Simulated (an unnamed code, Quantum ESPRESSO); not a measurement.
# Al(100), 3 layers, 2×2 cell, Cu on a top site: simulated STM images, part 2 of 4

Aim: filled- and empty-state images of Al(100), 3 layers, 2×2 cell, Cu on a top site in the Tersoff-Hamann picture.

Quantum ESPRESSO 7.5; plane-wave DFT, LDA, GBRV ultrasoft pseudopotentials; geometry and cross-check by the unnamed code with PAW datasets.

So far. Step 2 (Relaxation with the unnamed code): The relaxation lowers the energy by 38 meV an atom. Held were the atoms numbered 1, 2, 3 and 4; the forces quoted are those on the free ones.

**3. SCF with pw.x**

The faces differ, yet the run goes without a dipole correction: the window maps sit close to the surface, but its vacuum levels are no clean work functions.

Level of this step: plane-wave DFT, LDA, GBRV ultrasoft pseudopotentials (Quantum ESPRESSO 7.5).

scf.in

```
&control
  prefix = 'scf'
  outdir = './out'
  pseudo_dir = './pseudo'
  calculation = 'scf'
  tprnfor = .true.
/
&system
  ibrav = 0
  nat = 13
  ntyp = 2
  ecutwfc = 40
  ecutrho = 200
  occupations = 'smearing'
  smearing = 'gaussian'
  degauss = 0.01
/
&electrons
  conv_thr = 1e-07
  mixing_beta = 0.4
  electron_maxstep = 120
  mixing_mode = 'local-TF'
/
ATOMIC_SPECIES
  Al  26.9815  al_lda_v1.uspp.F.UPF
  Cu  63.5460  cu_lda_v1.2.uspp.F.UPF
CELL_PARAMETERS angstrom
  5.72756492760000 0.00000000000000 0.00000000000000
  0.00000000000000 5.72756492760000 0.00000000000000
  0.00000000000000 0.00000000000000 21.05000000000000
ATOMIC_POSITIONS crystal
  Al  0.000000000000 0.000000000000 0.356294536800
  Al  0.000000000000 0.500000000000 0.356294536800
  Al  0.500000000000 0.000000000000 0.356294536800
  Al  0.500000000000 0.500000000000 0.356294536800
  Al  0.254406081544 0.254406081544 0.447677516497
  Al  0.254406081544 0.745593918456 0.447677516497
  Al  0.745593918456 0.254406081544 0.447677516497
  Al  0.745593918456 0.745593918456 0.447677516497
  Al  0.000000000000 0.000000000000 0.526801988216
  Al  -0.000000000000 0.500000000000 0.542447949782
  Al  0.500000000000 0.000000000000 0.542447949782
  Al  0.500000000000 0.500000000000 0.543660464530
  Cu  0.000000000000 0.000000000000 0.634084986842
K_POINTS automatic
  4 4 1 0 0 0
```

On the command line:

```bash
> OMP_NUM_THREADS=1 mpirun -n 4 pw.x -nk 1 -in scf.in > scf.out
```

Output:

```text
Program PWSCF v.7.5 starts
[citation notice left out]

     Parallel version (MPI & OpenMP), running on       4 processor cores
     Number of MPI processes:                 4
     Threads/MPI process:                     1

     MPI processes distributed on     1 nodes
[...]
Current dimensions of program PWSCF are:
     Max number of different atomic species (ntypx) = 10
     Max number of k-points (npk) =  40000
     Max angular momentum in pseudopotentials (lmaxx) =  4
     Message from routine setup:
     using ibrav=0 with symmetry is DISCOURAGED, use correct ibrav instead

     R & G space division:  proc/nbgrp/npool/nimage =       4
     Subspace diagonalization in iterative solution of the eigenvalue problem:
     a serial algorithm will be used

     Parallelization info
     --------------------
     sticks:   dense  smooth     PW     G-vecs:    dense   smooth      PW
     Min         469     370    105                55661    39798    6007
     Max         470     371    106                55663    39817    6022
     Sum        1877    1481    421               222647   159217   24049

     Using Slab Decomposition

     bravais-lattice index     =            0
     lattice parameter (alat)  =      10.8235  a.u.
     unit-cell volume          =    4660.0303 (a.u.)^3
     number of atoms/cell      =           13
     number of atomic types    =            2
     number of electrons       =        55.00
     number of Kohn-Sham states=           34
     kinetic-energy cutoff     =      40.0000  Ry
     charge density cutoff     =     200.0000  Ry
     scf convergence threshold =      1.0E-07
     mixing beta               =       0.4000
     number of iterations used =            8  local-TF  mixing
     Exchange-correlation= SLA  PZ   NOGX NOGC
                           (   1   1   0   0   0   0   0)

     celldm(1)=  10.823529  celldm(2)=   0.000000  celldm(3)=   0.000000
     celldm(4)=   0.000000  celldm(5)=   0.000000  celldm(6)=   0.000000

     crystal axes: (cart. coord. in units of alat)
               a(1) = (   1.000000   0.000000   0.000000 )
               a(2) = (   0.000000   1.000000   0.000000 )
               a(3) = (   0.000000   0.000000   3.675209 )

     reciprocal axes: (cart. coord. in units 2 pi/alat)
               b(1) = (  1.000000  0.000000  0.000000 )
               b(2) = (  0.000000  1.000000  0.000000 )
               b(3) = (  0.000000  0.000000  0.272093 )

     PseudoPot. # 1 for Al read from file:
     ./pseudo/al_lda_v1.uspp.F.UPF
     Pseudo is Ultrasoft + core correction, Zval =  3.0
     Generated by new atomic code, or converted to UPF format
     Using radial grid of  893 points,  3 beta functions with:
                l(1) =   0
                l(2) =   1
                l(3) =   2
     Q(r) pseudized with  8 coefficients,  rinner =    0.900   0.900   0.900
                                                       0.900   0.900

     PseudoPot. # 2 for Cu read from file:
     ./pseudo/cu_lda_v1.2.uspp.F.UPF
     Pseudo is Ultrasoft + core correction, Zval = 19.0
     Generated by new atomic code, or converted to UPF format
     Using radial grid of  867 points,  6 beta functions with:
                l(1) =   0
                l(2) =   0
                l(3) =   1
                l(4) =   1
                l(5) =   2
                l(6) =   2
     Q(r) pseudized with  8 coefficients,  rinner =    1.150   1.150   1.150
                                                       1.150   1.150

     atomic species   valence    mass     pseudopotential
     Al                3.00    26.98150     Al( 1.00)
     Cu               19.00    63.54600     Cu( 1.00)

      8 Sym. Ops. (no inversion) found

   Cartesian axes

     site n.     atom                  positions (alat units)
         1        Al     tau(   1) = (   0.0000000   0.0000000   1.3094570  )
         2        Al     tau(   2) = (   0.0000000   0.5000000   1.3094570  )
         3        Al     tau(   3) = (   0.5000000   0.0000000   1.3094570  )
         4        Al     tau(   4) = (   0.5000000   0.5000000   1.3094570  )
         5        Al     tau(   5) = (   0.2544061   0.2544061   1.6453086  )
         6        Al     tau(   6) = (   0.2544061   0.7455939   1.6453086  )
         7        Al     tau(   7) = (   0.7455939   0.2544061   1.6453086  )
         8        Al     tau(   8) = (   0.7455939   0.7455939   1.6453086  )
         9        Al     tau(   9) = (   0.0000000   0.0000000   1.9361076  )
        10        Al     tau(  10) = (   0.0000000   0.5000000   1.9936098  )
        11        Al     tau(  11) = (   0.5000000   0.0000000   1.9936098  )
        12        Al     tau(  12) = (   0.5000000   0.5000000   1.9980660  )
        13        Cu     tau(  13) = (   0.0000000   0.0000000   2.3303951  )

     number of k points=     6  Gaussian smearing, width (Ry)=  0.0100
                       cart. coord. in units 2pi/alat
        k(    1) = (   0.0000000   0.0000000   0.0000000), wk =   0.1250000
        k(    2) = (   0.0000000   0.2500000   0.0000000), wk =   0.5000000
        k(    3) = (   0.0000000  -0.5000000   0.0000000), wk =   0.2500000
        k(    4) = (   0.2500000   0.2500000   0.0000000), wk =   0.5000000
        k(    5) = (   0.2500000  -0.5000000   0.0000000), wk =   0.5000000
        k(    6) = (  -0.5000000  -0.5000000   0.0000000), wk =   0.1250000

     Dense  grid:   222647 G-vectors     FFT dimensions: (  50,  50, 180)

     Smooth grid:   159217 G-vectors     FFT dimensions: (  45,  45, 162)

     Initial potential from superposition of free atoms

     starting charge      53.9737, renormalised to      55.0000

     negative rho (up, down):  6.466E-04 0.000E+00
     Starting wfcs are   61 randomized atomic wfcs

     Self-consistent Calculation

     iteration #  1     ecut=    40.00 Ry     beta= 0.40
     Davidson diagonalization with overlap
     ethr =  1.00E-02,  avg # of iterations =  3.3

     negative rho (up, down):  6.372E-02 0.000E+00

     total energy              =    -483.30332783 Ry
     estimated scf accuracy    <      33.70925124 Ry

     iteration #  2     ecut=    40.00 Ry     beta= 0.40
[...]
negative rho (up, down):  2.099E-01 0.000E+00

[...]
total energy              =    -481.72146575 Ry
[...]
total energy              =    -482.78199879 Ry
     estimated scf accuracy    <       0.05662049 Ry

     iteration #  9     ecut=    40.00 Ry     beta= 0.40
[...]
negative rho (up, down):  1.753E-03 0.000E+00

[...]
total energy              =    -482.78730476 Ry
     estimated scf accuracy    <       0.09734708 Ry

     iteration # 10     ecut=    40.00 Ry     beta= 0.40
[...]
negative rho (up, down):  3.049E-04 0.000E+00

[...]
total energy              =    -482.79061013 Ry
     estimated scf accuracy    <       0.00448511 Ry

     iteration # 11     ecut=    40.00 Ry     beta= 0.40
[...]
negative rho (up, down):  1.863E-05 0.000E+00

[...]
total energy              =    -482.79057994 Ry
     estimated scf accuracy    <       0.03872116 Ry

     iteration # 12     ecut=    40.00 Ry     beta= 0.40
[...]
negative rho (up, down):  4.012E-05 0.000E+00

[...]
total energy              =    -482.79215687 Ry
     estimated scf accuracy    <       0.00204529 Ry

     iteration # 13     ecut=    40.00 Ry     beta= 0.40
[...]
negative rho (up, down):  1.535E-03 0.000E+00

[...]
total energy              =    -482.79229162 Ry
     estimated scf accuracy    <       0.00043440 Ry

     iteration # 14     ecut=    40.00 Ry     beta= 0.40
[...]
negative rho (up, down):  9.874E-04 0.000E+00

[...]
total energy              =    -482.79228357 Ry
     estimated scf accuracy    <       0.00047205 Ry

     iteration # 15     ecut=    40.00 Ry     beta= 0.40
[...]
negative rho (up, down):  3.224E-03 0.000E+00

[...]
total energy              =    -482.79186880 Ry
     estimated scf accuracy    <       0.00699181 Ry

     iteration # 16     ecut=    40.00 Ry     beta= 0.40
[...]
negative rho (up, down):  1.525E-03 0.000E+00

[...]
total energy              =    -482.79243903 Ry
     estimated scf accuracy    <       0.00025315 Ry

     iteration # 17     ecut=    40.00 Ry     beta= 0.40
[...]
negative rho (up, down):  1.031E-03 0.000E+00

[...]
total energy              =    -482.79246465 Ry
     estimated scf accuracy    <       0.00001121 Ry

     iteration # 18     ecut=    40.00 Ry     beta= 0.40
[...]
negative rho (up, down):  8.614E-04 0.000E+00

[...]
total energy              =    -482.79245715 Ry
     estimated scf accuracy    <       0.00007914 Ry

     iteration # 19     ecut=    40.00 Ry     beta= 0.40
[...]
negative rho (up, down):  7.973E-04 0.000E+00

[...]
total energy              =    -482.79246159 Ry
     estimated scf accuracy    <       0.00000042 Ry

     iteration # 20     ecut=    40.00 Ry     beta= 0.40
[...]
negative rho (up, down):  6.727E-04 0.000E+00

[...]
total energy              =    -482.79246107 Ry
     estimated scf accuracy    <       0.00000226 Ry

     iteration # 21     ecut=    40.00 Ry     beta= 0.40
[...]
negative rho (up, down):  6.603E-04 0.000E+00

[...]
End of self-consistent calculation

          k = 0.0000 0.0000 0.0000 ( 19917 PWs)   bands (ev):

  -111.5793 -69.6128 -69.3690 -69.3690 -10.8437  -8.4831  -6.6244  -6.4078
    -6.3269  -6.3269  -5.2431  -4.3961  -4.1553  -4.0598  -4.0598  -3.0350
    -2.8856  -2.8856  -2.6454  -2.6454  -2.5917  -2.5518  -2.5445  -1.5729
    -1.3103  -1.0784  -1.0033  -0.4801  -0.4801  -0.1511  -0.1511   0.0997
     0.9435   1.0519

          k = 0.0000 0.2500 0.0000 ( 19898 PWs)   bands (ev):

  -111.5793 -69.6128 -69.3690 -69.3690 -10.5641  -8.3699  -8.1780  -6.2528
    -6.0572  -6.0191  -4.9727  -4.1746  -4.0411  -4.0138  -3.9522  -3.7557
    -3.2289  -2.8878  -2.8052  -2.6969  -2.5438  -2.4948  -2.1471  -1.6851
    -1.6414  -1.6327  -0.9270  -0.1013   0.0857   0.3032   0.6092   0.6343
     1.1676   1.7176

          k = 0.0000-0.5000 0.0000 ( 19870 PWs)   bands (ev):

  -111.5793 -69.6128 -69.3690 -69.3690  -9.7493  -9.7072  -7.4061  -7.3516
    -5.4689  -5.4148  -5.2749  -5.2387  -4.4156  -3.9733  -3.4217  -3.2328
    -3.1847  -2.9985  -2.7040  -2.6830  -2.5358  -2.5269  -2.5044  -1.7208
    -1.2137  -1.0540  -1.0161  -0.1717  -0.0686   0.7684   0.8071   0.8431
     1.2093   1.2820

          k = 0.2500 0.2500 0.0000 ( 19909 PWs)   bands (ev):

  -111.5793 -69.6128 -69.3690 -69.3690 -10.2850  -8.1591  -8.0098  -7.8912
    -5.9492  -5.7437  -5.7034  -4.7061  -3.8172  -3.7057  -3.6867  -3.1674
    -2.9461  -2.8203  -2.6509  -2.5530  -2.4740  -2.2146  -2.1059  -1.8108
    -1.4041  -1.3862  -0.8011  -0.3703   0.0489   0.0928   0.4763   0.9484
     1.3859   1.9137

          k = 0.2500-0.5000 0.0000 ( 19918 PWs)   bands (ev):

  -111.5793 -69.6128 -69.3690 -69.3690  -9.4728  -9.4294  -7.3093  -7.2330
    -7.0841  -7.0673  -5.0060  -4.9055  -4.1297  -3.7151  -3.1355  -2.9749
    -2.9546  -2.7791  -2.7269  -2.5670  -2.5430  -1.8474  -1.4891  -1.1608
    -0.9611  -0.8038  -0.7891  -0.6885  -0.6358   0.6465   1.2254   1.3491
     1.3743   1.4872

          k =-0.5000-0.5000 0.0000 ( 19944 PWs)   bands (ev):

  -111.5793 -69.6128 -69.3690 -69.3690  -8.7217  -8.6353  -8.5612  -8.5612
    -6.3802  -6.2669  -6.2445  -6.2445  -3.7809  -3.1154  -3.1154  -2.9276
    -2.7104  -2.5652  -2.5392  -2.5392  -2.4727  -0.9149  -0.7357  -0.7357
    -0.6467  -0.5143  -0.1169  -0.1169  -0.0131   0.6998   0.7377   0.8069
     0.8069   1.4130

     the Fermi energy is    -0.4738 ev

!    total energy              =    -482.79246118 Ry
     estimated scf accuracy    <       0.00000005 Ry
     smearing contrib. (-TS)   =      -0.00238743 Ry
     internal energy E=F+TS    =    -482.79007374 Ry

     The total energy is F=E-TS. E is the sum of the following terms:
     one-electron contribution =   -1294.09623266 Ry
     hartree contribution      =     654.78321351 Ry
     xc contribution           =     -88.22674085 Ry
     ewald contribution        =     244.74968626 Ry

     convergence has been achieved in  21 iterations

     negative rho (up, down):  6.603E-04 0.000E+00

     Forces acting on atoms (cartesian axes, Ry/au):

     atom    1 type  1   force =     0.00000000    0.00000000    0.00884522
     atom    2 type  1   force =     0.00000000    0.00000000    0.00758214
     atom    3 type  1   force =     0.00000000    0.00000000    0.00758214
     atom    4 type  1   force =     0.00000000    0.00000000    0.00419224
     atom    5 type  1   force =     0.00007660    0.00007660    0.00030700
     atom    6 type  1   force =     0.00007660   -0.00007660    0.00030700
     atom    7 type  1   force =    -0.00007660    0.00007660    0.00030700
     atom    8 type  1   force =    -0.00007660   -0.00007660    0.00030700
     atom    9 type  1   force =     0.00000000    0.00000000    0.00501870
     atom   10 type  1   force =     0.00000000    0.00000000   -0.00411032
     atom   11 type  1   force =     0.00000000    0.00000000   -0.00411032
     atom   12 type  1   force =     0.00000000    0.00000000   -0.00638934
     atom   13 type  2   force =     0.00000000    0.00000000   -0.01983845

     Total force =     0.026544     Total SCF correction =     0.000413

[...]
=------------------------------------------------------------------------------=
   JOB DONE.
=------------------------------------------------------------------------------=
```

This step gave:

* free energy: -6568.7261 eV
* energy at zero smearing: -6568.7098 eV
* Fermi energy: -0.4738 eV

**4. Electrostatic potential**

The electrostatic potential (plot_num = 11) is written and averaged over planes.

pot.in

```
&inputpp
  prefix = 'scf'
  outdir = './out'
  filplot = 'pot.dat'
  plot_num = 11
/
```

On the command line:

```bash
> OMP_NUM_THREADS=1 mpirun -n 4 pp.x -in pot.in > pot.out
```

Output:

```text
[banner, memory and clock lines left out]
Program POST-PROC v.7.5 starts

          URL

     ./out/scf.save/

     IMPORTANT: XC functional enforced from input :
     Exchange-correlation= PZ
                           (   1   1   0   0   0   0   0)
     Any further DFT definition will be discarded
     Please, verify this is what you really want

     negative rho (up, down):  6.603E-04 0.000E+00

     Calling punch_plot, plot_num =  11
     Writing data to file  pot.dat
     Message from routine chdens:
     namelist plot not found or invalid, exiting
```

Numbers from this step:

- slope of the potential above: 0.04758 eV/Å
- upper vacuum line continued to the top atoms, over the Fermi level: 3.855 eV
- slope of the potential below: 0.04732 eV/Å
- lower vacuum line continued to the bottom atoms, over the Fermi level: 4.576 eV

The potential energy, planar mean oscillates, so the rows of the table below give means over windows of 1 Å about each position, cut where the curve ends. Its maxima inside the range that stand out by 2 % of the span (Å: eV): 8.4: -2.32, 10.4: -2.58, 12.6: 1.63. Its minima: 7.5: -11.7, 9.5: -11.8, 11.3: -11.1, 13.3: -0.806.

Electrostatic potential energy of an electron; zero at the Fermi level. Table of potential energy, planar mean by z; means over each step:

| z (Å) | potential energy, planar mean (eV) |
| --- | --- |
| 0 | 4.23 |
| 1 | 4.27 |
| 2 | 4.32 |
| 3 | 4.36 |
| 4 | 4.40 |
| 5 | 4.33 |
| 6 | 3.01 |
| 7 | -5.88 |
| 8 | -6.66 |
| 9 | -7.44 |
| 10 | -6.18 |
| 11 | -7.84 |
| 12 | -4.03 |
| 13 | 0.447 |
| 14 | 2.19 |
| 15 | 3.82 |
| 16 | 3.97 |
| 17 | 4.03 |
| 18 | 4.08 |
| 19 | 4.12 |
| 20 | 4.17 |

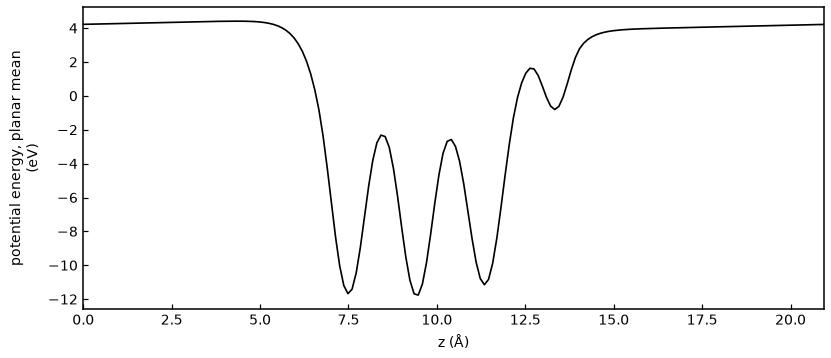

Potential energy, planar mean against z.

The vacuum slopes by 48 meV/Å, alike on both sides: the field of the images of an uncorrected polar slab, so these levels are no clean work functions.

(Part 2 of 4 ends here.)

[Logs are printed without paths, hosts, clocks, repeated set-up lines and the standing remarks that a program may print on its own settings, such as how far it seeks lower states.]

[Hosts, paths, dates, database ids (printed as entryN), source tags and the programs' standing remarks are cut or masked in the printed files.]

[Maps of the electrostatic potential energy from the unnamed code leave out the sawtooth potential of an applied field or a dipole correction, so their vacuum need not be flat; planar profiles and work functions include it.]
